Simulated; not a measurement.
**CH$_{8}$AlFSi$_{2}$: density, localisation and related maps**

Input

```
crystal:
  periodic: [false, false, false]
  atoms:
    - {symbol: C, position_ang: [-2.384142, 1.361031, 0.672077]}
    - {symbol: Al, position_ang: [-0.749533, 0.423835, 1.173518]}
    - {symbol: Si, position_ang: [1.233174, 0.375988, -0.294284]}
    - {symbol: F, position_ang: [1.022830, 1.340325, -1.581673]}
    - {symbol: Si, position_ang: [1.746611, -1.787495, -1.053592]}
    - {symbol: H, position_ang: [-3.172770, 0.632596, 0.448903]}
    - {symbol: H, position_ang: [-2.261953, 1.997963, -0.206186]}
    - {symbol: H, position_ang: [-2.755834, 1.975934, 1.497788]}
    - {symbol: H, position_ang: [-0.664253, -0.397344, 2.535715]}
    - {symbol: H, position_ang: [2.456414, 0.870234, 0.411220]}
    - {symbol: H, position_ang: [0.582200, -2.390524, -1.759576]}
    - {symbol: H, position_ang: [2.048427, -2.626937, 0.140086]}
    - {symbol: H, position_ang: [2.919129, -1.810508, -1.969396]}
basis:
  gaussian: {orbitals: def2-TZVPP}
hamiltonian: {xc: pbe0, dispersion: d4}
output: {orbitals: {seedname: orbitals}}
```

Run with:

```sh
dft run in.yaml --threads 4 --pin off --events-out ev --progress --plain --max-ram 10444MiB
```

Geometry: PBE0-D4/def2-TZVP.

Theory: RKS PBE0-D4/def2-TZVPP.

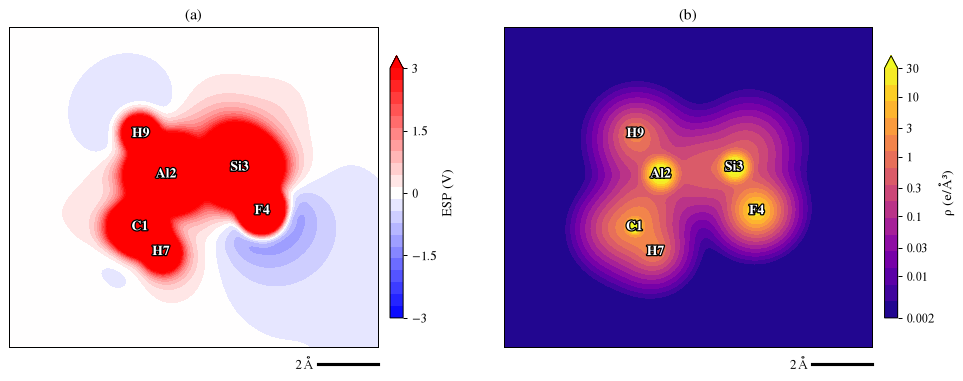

Figure 1. (a) electrostatic potential; (b) total electron density on the plane of atoms C1, Al2 and Si3.

> What does the map show?

- Atoms in the plane: C, Al, Si, F and H.
- Si–F (1.62 Å): ρ is about 1.1 e/Å³ halfway.
- C–Al (1.95 Å): the density is about 0.72 e/Å³ at the midpoint.
- Al–Si (2.47 Å): ρ at the midpoint is about 0.51 e/Å³.
- C–H (1.09 Å): the density is about 1.9 e/Å³ at the midpoint.
- Al–H (1.59 Å): ρ is about 0.55 e/Å³ halfway.
- In this plane, outside the dense part of the molecule, the potential is most negative (−1.1 V) near F4.

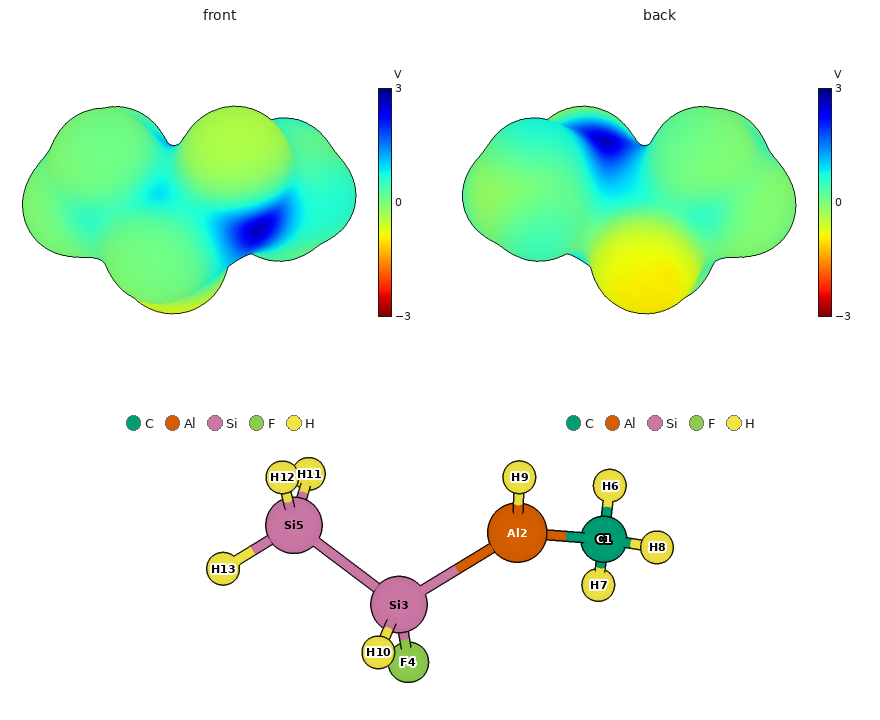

Figure 2. The molecular electrostatic potential painted on the density surface at 0.001 e/bohr³, seen from the front and from behind; red is negative and blue positive. The bare structure is drawn below in the same view.

> Describe the electrostatic potential map.

The most negative region (about −0.9 V) lies over F4, the most positive (about +2.6 V) over Al2.

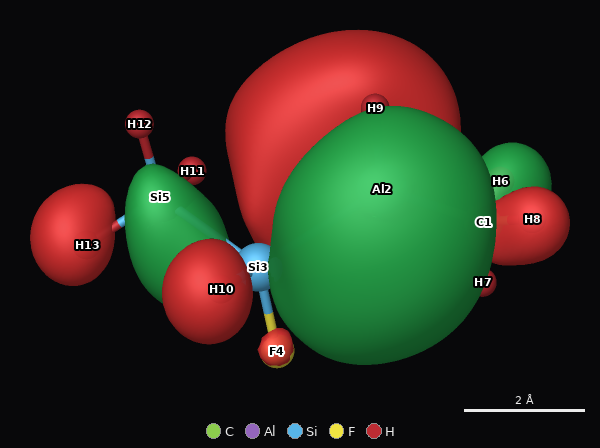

Figure 3. The LUMO at ±0.05 Å⁻³ᐟ² (green and red are the two phases), seen across its widest extent.

> What is the character of this orbital?

By Hirshfeld shares it lies mainly on Al2 (about 60 %), Si3 (about 15 %) and Si5 (about 5 %). Its energy is −1.95 eV.

Timing: the PBE0-D4/def2-TZVPP single point behind this (13 atoms in its input) needed 4.1 s on 4 threads of Arm Neoverse V2. The host was shared, so the time is rough. The program was a development build.
